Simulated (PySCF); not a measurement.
| atom | x (Å) | y (Å) | z (Å) |
| --- | --- | --- | --- |
| C | -2.1147 | -0.7823 | 0.1984 |
| C | -1.3095 | 0.2680 | 0.0917 |
| C | 0.1262 | 0.1522 | 0.1297 |
| N | 0.8436 | -0.9494 | 0.2684 |
| C | 2.1137 | -0.5161 | 0.2400 |
| N | 2.2377 | 0.7836 | 0.0933 |
| N | 0.9718 | 1.2082 | 0.0232 |
| H | -3.1855 | -0.6823 | 0.1680 |
| H | -1.7066 | -1.7707 | 0.3196 |
| H | -1.6956 | 1.2718 | -0.0308 |
| H | 2.9550 | -1.1716 | 0.3296 |
| H | 0.7650 | 2.1880 | -0.0926 |

Geometry: GFN2-xTB.

Computed with PBE0/pcSseg-1, SCF density, gas phase, non-relativistic in PySCF 2.14.0.

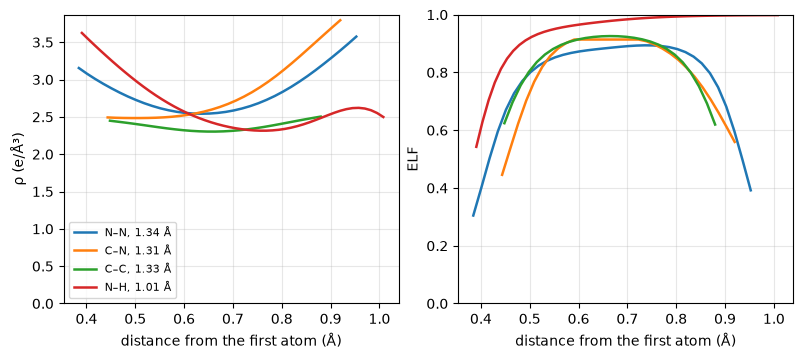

C4H5N3. Electron density and ELF along straight lines between neighbouring atoms. The curves leave out the atomic cores.

Q: Compare the contacts.

A: N–N (1.34 Å): ρ at the midpoint is about 2.6 e/Å³; the ELF peaks at about 0.90 between the atoms: a covalent bond.
C–N (1.31 Å): ρ is about 2.6 e/Å³ halfway; the ELF peaks at about 0.90 between the atoms: localised, covalent bonding.
C–C (1.33 Å): ρ is about 2.3 e/Å³ halfway; the ELF peaks at about 0.95 between the atoms (a short, multiple covalent bond).
N–H (1.01 Å): ρ is about 3 e/Å³ halfway; the ELF climbs to about 1 towards the hydrogen, as it does in any bond to H; a covalent bond by its length.

The PBE0/pcSseg-1 NMR shielding run behind this (12 atoms in its input) took 18 s (wall time) on one thread of Arm Neoverse V1, with a peak memory of 0.69 GiB. The host was shared with other jobs.
